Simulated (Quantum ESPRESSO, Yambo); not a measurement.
# InO (GaSe-type monolayer): a self-consistent loop beyond G0W0, cycle by cycle, part 2 of 2

Wanted: G0W0 and self-consistent gaps of InO (GaSe-type monolayer).

Quantum ESPRESSO 7.5 and Yambo 5.3.0; PBE and many-body steps on it, plane waves. Known limits of the many-body steps: not at the basis limit; exchange with frozen shells missing; no spin-orbit coupling.

So far. Step 4 (G0W0): The gap on the mesh goes from 0.39 eV to 1.85 eV, a correction of +1.46 eV. Step 5 (evGW0, cycle 1): Against G0W0 in Yambo (6×6×1 mesh, 56 bands, screening to 74.8 eV, Godby-Needs plasmon pole), the gap moves by +0.141 eV.

### 6. evGW0, cycle 2

Level of this step: evGW0 on PBE, plane waves, norm-conserving pseudopotentials (Yambo).

The corrected levels of the last cycle go back in.

gw3.in reads:

```
HF_and_locXC
gw0
dyson
ppa
em1d
rim_cut
rim_w
RandQpts= 3000000
RandGvec= 100 RL
CUTGeo= "slab z"
RandGvecW= 9 RL
EXXRLvcs= 72 Ry
VXCRLvcs= 288 Ry
Chimod= "HARTREE"
% BndsRnXp
 1 | 56 |
%
NGsBlkXp= 5.5 Ry
% LongDrXp
 1 | 1 | 0 |
%
% GbndRnge
 1 | 56 |
%
DysSolver= "n"
ExtendOut
PPAPntXp= 27.21138 eV
% QPkrange
 1 | 7 | 13 | 25 |
%
GfnQPdb= "E < ./gw2_fix/ndb.QP"
```

The run is started by

```console
$ OMP_NUM_THREADS=1 mpirun -n 4 yambo -F gw3.in -J gw3,gw1_W -C gw3 > gw3.log
```

The program printed:

```text
 Yambo, version 5.3.0

 [02] CORE Variables Setup
 =========================

  [... cell, symmetries and grids as in the set-up ...]

  [02.05] Energies & Occupations
  ==============================

  [X] === General ===
  [X] Electronic Temperature                        :  0.000000  0.000000 [eV K]
  [X] Bosonic    Temperature                        :  0.000000  0.000000 [eV K]
  [X] Finite Temperature mode                       : no
  [X] El. density                                   :  0.20514E+24 [cm-3]
[...]
Sx RL components                                 :  12973

  QP @ state[ 1 ] K range                          :   1   7
  QP @ state[ 1 ] b range                          :  13  25
  GF energies kind                                 : Perdew, Burke & Ernzerhof(X)+Perdew, Burke & Ernzerhof(C)+ E < ./gw1/ndb.QP + @E Fit+ E < ./gw2_fix/
  GF WF`s kind                                     : Perdew, Burke & Ernzerhof(X)+Perdew, Burke & Ernzerhof(C)
  Xs energies kind                                 : Perdew, Burke & Ernzerhof(X)+Perdew, Burke & Ernzerhof(C)
  Xs WF`s kind                                     : Perdew, Burke & Ernzerhof(X)+Perdew, Burke & Ernzerhof(C)

 [16] Game Over & Game summary
```

Numbers from this step:

```
quasiparticle gap on the mesh                         : 2.008 eV
gap of the density functional on the mesh             : 0.3872 eV
k of the valence top                                  : 0.1667, 0.1667, 0
k of the conduction bottom                            : 0, 0, 0
least direct quasiparticle gap on the computed points : 2.463 eV
```

Against the cycle before, the gap moves by +0.018 eV.

The program's own table gives 2.249 eV, which is too large where the input levels are shifted: this version takes Σc at the unshifted level E₀, yet steps from the shifted one. The value above is the Newton step from E₀, E₀ + Z(Σc + Σx − Vxc), rebuilt from the printed columns.

### 7. evGW0, cycle 3

gw4.in, as its differences from gw3.in of step 6:

```diff
@@ -30,2 +30,2 @@
 %
-GfnQPdb= "E < ./gw2_fix/ndb.QP"
+GfnQPdb= "E < ./gw3_fix/ndb.QP"
```

The run is started by

```console
$ OMP_NUM_THREADS=1 mpirun -n 4 yambo -F gw4.in -J gw4,gw1_W -C gw4 > gw4.log
```

The program printed:

```text
 Yambo, version 5.3.0

 [02] CORE Variables Setup
 =========================

  [... cell, symmetries and grids as in the set-up ...]

  [02.05] Energies & Occupations
  ==============================

  [X] === General ===
  [X] Electronic Temperature                        :  0.000000  0.000000 [eV K]
  [X] Bosonic    Temperature                        :  0.000000  0.000000 [eV K]
  [X] Finite Temperature mode                       : no
  [X] El. density                                   :  0.20514E+24 [cm-3]
[...]
Sx RL components                                 :  12973

  QP @ state[ 1 ] K range                          :   1   7
  QP @ state[ 1 ] b range                          :  13  25
  GF energies kind                                 : Perdew, Burke & Ernzerhof(X)+Perdew, Burke & Ernzerhof(C)+ E < ./gw1/ndb.QP + @E Fit+ E < ./gw2_fix/
  GF WF`s kind                                     : Perdew, Burke & Ernzerhof(X)+Perdew, Burke & Ernzerhof(C)
  Xs energies kind                                 : Perdew, Burke & Ernzerhof(X)+Perdew, Burke & Ernzerhof(C)
  Xs WF`s kind                                     : Perdew, Burke & Ernzerhof(X)+Perdew, Burke & Ernzerhof(C)

 [16] Game Over & Game summary
```

Numbers from this step:

| Item | Value |
| --- | --- |
| quasiparticle gap on the mesh | 2.010 eV |
| gap of the density functional on the mesh | 0.3872 eV |
| k of the valence top | 0.1667, 0.1667, 0 |
| k of the conduction bottom | 0, 0, 0 |
| least direct quasiparticle gap on the computed points | 2.465 eV |

Against the cycle before, the gap moves by +0.002 eV.

The program's own table gives 2.254 eV, which is too large where the input levels are shifted: this version takes Σc at the unshifted level E₀, yet steps from the shifted one. The value above is the Newton step from E₀, E₀ + Z(Σc + Σx − Vxc), rebuilt from the printed columns.

### 8. evGW, cycle 1

This step: evGW on PBE, plane waves, norm-conserving pseudopotentials.

gw5.in, as its differences from gw4.in of step 7:

```diff
@@ -30,2 +30,3 @@
 %
-GfnQPdb= "E < ./gw3_fix/ndb.QP"
+GfnQPdb= "E < ./gw1/ndb.QP"
+XfnQPdb= "E < ./gw1/ndb.QP"
```

The run is started by

```console
$ OMP_NUM_THREADS=1 mpirun -n 4 yambo -F gw5.in -J gw5 -C gw5 > gw5.log
```

The program printed:

```text
 Yambo, version 5.3.0

 [02] CORE Variables Setup
 =========================

  [... cell, symmetries and grids as in the set-up ...]

  [02.05] Energies & Occupations
  ==============================

  [X] === General ===
  [X] Electronic Temperature                        :  0.000000  0.000000 [eV K]
  [X] Bosonic    Temperature                        :  0.000000  0.000000 [eV K]
  [X] Finite Temperature mode                       : no
  [X] El. density                                   :  0.20514E+24 [cm-3]
[...]
Sx RL components                                 :  12973

  QP @ state[ 1 ] K range                          :   1   7
  QP @ state[ 1 ] b range                          :  13  25
  GF energies kind                                 : Perdew, Burke & Ernzerhof(X)+Perdew, Burke & Ernzerhof(C)+ E < ./gw1/ndb.QP + @E Fit
  GF WF`s kind                                     : Perdew, Burke & Ernzerhof(X)+Perdew, Burke & Ernzerhof(C)
  Xs energies kind                                 : Perdew, Burke & Ernzerhof(X)+Perdew, Burke & Ernzerhof(C)
  Xs WF`s kind                                     : Perdew, Burke & Ernzerhof(X)+Perdew, Burke & Ernzerhof(C)

 [18] Game Over & Game summary
```

Numbers from this step:

```
quasiparticle gap on the mesh                         : 2.222 eV
gap of the density functional on the mesh             : 0.3872 eV
k of the valence top                                  : 0.1667, 0.1667, 0
k of the conduction bottom                            : 0, 0, 0
least direct quasiparticle gap on the computed points : 2.696 eV
```

Against G0W0 in Yambo (6×6×1 mesh, 56 bands, screening to 74.8 eV, Godby-Needs plasmon pole), the gap moves by +0.374 eV.

The program's own table gives 2.414 eV, which is too large where the input levels are shifted: this version takes Σc at the unshifted level E₀, yet steps from the shifted one. The value above is the Newton step from E₀, E₀ + Z(Σc + Σx − Vxc), rebuilt from the printed columns.

### 9. evGW, cycle 2

gw6.in, as its differences from gw5.in of step 8:

```diff
@@ -30,3 +30,3 @@
 %
-GfnQPdb= "E < ./gw1/ndb.QP"
-XfnQPdb= "E < ./gw1/ndb.QP"
+GfnQPdb= "E < ./gw5_fix/ndb.QP"
+XfnQPdb= "E < ./gw5_fix/ndb.QP"
```

The run is started by

```console
$ OMP_NUM_THREADS=1 mpirun -n 4 yambo -F gw6.in -J gw6 -C gw6 > gw6.log
```

The program printed:

```text
 Yambo, version 5.3.0

 [02] CORE Variables Setup
 =========================

  [... cell, symmetries and grids as in the set-up ...]

  [02.05] Energies & Occupations
  ==============================

  [X] === General ===
  [X] Electronic Temperature                        :  0.000000  0.000000 [eV K]
  [X] Bosonic    Temperature                        :  0.000000  0.000000 [eV K]
  [X] Finite Temperature mode                       : no
  [X] El. density                                   :  0.20514E+24 [cm-3]
[...]
Sx RL components                                 :  12973

  QP @ state[ 1 ] K range                          :   1   7
  QP @ state[ 1 ] b range                          :  13  25
  GF energies kind                                 : Perdew, Burke & Ernzerhof(X)+Perdew, Burke & Ernzerhof(C)+ E < ./gw1/ndb.QP + @E Fit+ E < ./gw5_fix/
  GF WF`s kind                                     : Perdew, Burke & Ernzerhof(X)+Perdew, Burke & Ernzerhof(C)
  Xs energies kind                                 : Perdew, Burke & Ernzerhof(X)+Perdew, Burke & Ernzerhof(C)
  Xs WF`s kind                                     : Perdew, Burke & Ernzerhof(X)+Perdew, Burke & Ernzerhof(C)

 [18] Game Over & Game summary
```

Numbers from this step:

* quasiparticle gap on the mesh: 2.344 eV
* gap of the density functional on the mesh: 0.3872 eV
* k of the valence top: 0.1667, 0.1667, 0
* k of the conduction bottom: 0, 0, 0
* least direct quasiparticle gap on the computed points: 2.827 eV

Against the cycle before, the gap moves by +0.123 eV.

The program's own table gives 2.582 eV, which is too large where the input levels are shifted: this version takes Σc at the unshifted level E₀, yet steps from the shifted one. The value above is the Newton step from E₀, E₀ + Z(Σc + Σx − Vxc), rebuilt from the printed columns.

### 10. evGW, cycle 3

gw7.in, as its differences from gw6.in of step 9:

```diff
@@ -30,3 +30,3 @@
 %
-GfnQPdb= "E < ./gw5_fix/ndb.QP"
-XfnQPdb= "E < ./gw5_fix/ndb.QP"
+GfnQPdb= "E < ./gw6_fix/ndb.QP"
+XfnQPdb= "E < ./gw6_fix/ndb.QP"
```

The run is started by

```console
$ OMP_NUM_THREADS=1 mpirun -n 4 yambo -F gw7.in -J gw7 -C gw7 > gw7.log
```

The program printed:

```text
 Yambo, version 5.3.0

 [02] CORE Variables Setup
 =========================

  [... cell, symmetries and grids as in the set-up ...]

  [02.05] Energies & Occupations
  ==============================

  [X] === General ===
  [X] Electronic Temperature                        :  0.000000  0.000000 [eV K]
  [X] Bosonic    Temperature                        :  0.000000  0.000000 [eV K]
  [X] Finite Temperature mode                       : no
  [X] El. density                                   :  0.20514E+24 [cm-3]
[...]
Sx RL components                                 :  12973

  QP @ state[ 1 ] K range                          :   1   7
  QP @ state[ 1 ] b range                          :  13  25
  GF energies kind                                 : Perdew, Burke & Ernzerhof(X)+Perdew, Burke & Ernzerhof(C)+ E < ./gw1/ndb.QP + @E Fit+ E < ./gw5_fix/
  GF WF`s kind                                     : Perdew, Burke & Ernzerhof(X)+Perdew, Burke & Ernzerhof(C)
  Xs energies kind                                 : Perdew, Burke & Ernzerhof(X)+Perdew, Burke & Ernzerhof(C)
  Xs WF`s kind                                     : Perdew, Burke & Ernzerhof(X)+Perdew, Burke & Ernzerhof(C)

 [18] Game Over & Game summary
```

This step gave:

* quasiparticle gap on the mesh: 2.384 eV
* gap of the density functional on the mesh: 0.3872 eV
* k of the valence top: 0.1667, 0.1667, 0
* k of the conduction bottom: 0, 0, 0
* least direct quasiparticle gap on the computed points: 2.870 eV

Against the cycle before, the gap moves by +0.040 eV.

The program's own table gives 2.636 eV, which is too large where the input levels are shifted: this version takes Σc at the unshifted level E₀, yet steps from the shifted one. The value above is the Newton step from E₀, E₀ + Z(Σc + Σx − Vxc), rebuilt from the printed columns.

### 11. evGW, cycle 4

gw8.in, as its differences from gw7.in of step 10:

```diff
@@ -30,3 +30,3 @@
 %
-GfnQPdb= "E < ./gw6_fix/ndb.QP"
-XfnQPdb= "E < ./gw6_fix/ndb.QP"
+GfnQPdb= "E < ./gw7_fix/ndb.QP"
+XfnQPdb= "E < ./gw7_fix/ndb.QP"
```

The run is started by

```console
$ OMP_NUM_THREADS=1 mpirun -n 4 yambo -F gw8.in -J gw8 -C gw8 > gw8.log
```

The program printed:

```text
 Yambo, version 5.3.0

 [02] CORE Variables Setup
 =========================

  [... cell, symmetries and grids as in the set-up ...]

  [02.05] Energies & Occupations
  ==============================

  [X] === General ===
  [X] Electronic Temperature                        :  0.000000  0.000000 [eV K]
  [X] Bosonic    Temperature                        :  0.000000  0.000000 [eV K]
  [X] Finite Temperature mode                       : no
  [X] El. density                                   :  0.20514E+24 [cm-3]
[...]
Sx RL components                                 :  12973

  QP @ state[ 1 ] K range                          :   1   7
  QP @ state[ 1 ] b range                          :  13  25
  GF energies kind                                 : Perdew, Burke & Ernzerhof(X)+Perdew, Burke & Ernzerhof(C)+ E < ./gw1/ndb.QP + @E Fit+ E < ./gw5_fix/
  GF WF`s kind                                     : Perdew, Burke & Ernzerhof(X)+Perdew, Burke & Ernzerhof(C)
  Xs energies kind                                 : Perdew, Burke & Ernzerhof(X)+Perdew, Burke & Ernzerhof(C)
  Xs WF`s kind                                     : Perdew, Burke & Ernzerhof(X)+Perdew, Burke & Ernzerhof(C)

 [18] Game Over & Game summary
```

Numbers from this step:

```
quasiparticle gap on the mesh                         : 2.397 eV
gap of the density functional on the mesh             : 0.3872 eV
k of the valence top                                  : 0.1667, 0.1667, 0
k of the conduction bottom                            : 0, 0, 0
least direct quasiparticle gap on the computed points : 2.885 eV
```

Against the cycle before, the gap moves by +0.013 eV.

The program's own table gives 2.653 eV, which is too large where the input levels are shifted: this version takes Σc at the unshifted level E₀, yet steps from the shifted one. The value above is the Newton step from E₀, E₀ + Z(Σc + Σx − Vxc), rebuilt from the printed columns.

### 12. The runs together

```tsv
run	mesh	bands	screening cutoff (eV)	DFT gap (eV)	gap on the mesh (eV)	direct (eV)
G0W0	6×6×1	56	74.8	0.387	1.848	2.307
evGW0, cycle 1	6×6×1	56	74.8	0.387	1.989	2.444
evGW0, cycle 2	6×6×1	56	74.8	0.387	2.008	2.463
evGW0, cycle 3	6×6×1	56	74.8	0.387	2.010	2.465
evGW, cycle 1	6×6×1	56	74.8	0.387	2.222	2.696
evGW, cycle 2	6×6×1	56	74.8	0.387	2.344	2.827
evGW, cycle 3	6×6×1	56	74.8	0.387	2.384	2.870
evGW, cycle 4	6×6×1	56	74.8	0.387	2.397	2.885
```

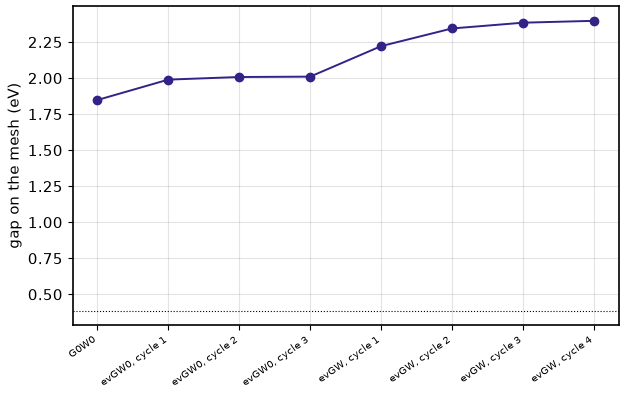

The gap through the cycles; the dotted line is the starting gap.

### 13. Outcome

| Property | Result |
| --- | --- |
| G0W0 | 1.848 eV |
| evGW0, cycle 1 | 1.989 eV |
| evGW0, cycle 2 | 2.008 eV |
| evGW0, cycle 3 | 2.010 eV |
| evGW, cycle 1 | 2.222 eV |
| evGW, cycle 2 | 2.344 eV |
| evGW, cycle 3 | 2.384 eV |
| evGW, cycle 4 | 2.397 eV |
| known limits | not at the basis limit; exchange with frozen shells missing; no spin-orbit coupling |

evGW0 ends at 2.01 eV, +0.16 eV from G0W0, after 3 cycles; the last moved the gap by 0.002 eV. evGW ends at 2.40 eV, +0.55 eV from G0W0, after 4 cycles; the last moved the gap by 0.013 eV. Bands and cutoff are finite, so the gap is not at the basis limit. The miss can reach some tenths of an eV and take either sign; the mesh is an error of its own. The norm-conserving file of at least one element keeps a d shell over frozen s and p shells of the same row. Exchange with those shells is missing from the self-energy, an error of 0.3 to 0.9 eV in cases checked, whose sign depends on which edge lies on those atoms. The many-body steps are scalar-relativistic: spin-orbit coupling is not in them.

[Paths, hosts, dates, memory and timing lines, banners, echoed tables and standing remarks are left out of the program output.]

[Logs are printed without paths, hosts, clocks, repeated set-up lines and the standing remarks that a program may print on its own settings, such as how far it seeks lower states.]

[Runs of the session that timed out or met a known fault of the program may be left out.]

[Hosts, paths, dates, database ids (printed as entryN), source tags and the programs' standing remarks are cut or masked in the printed files.]
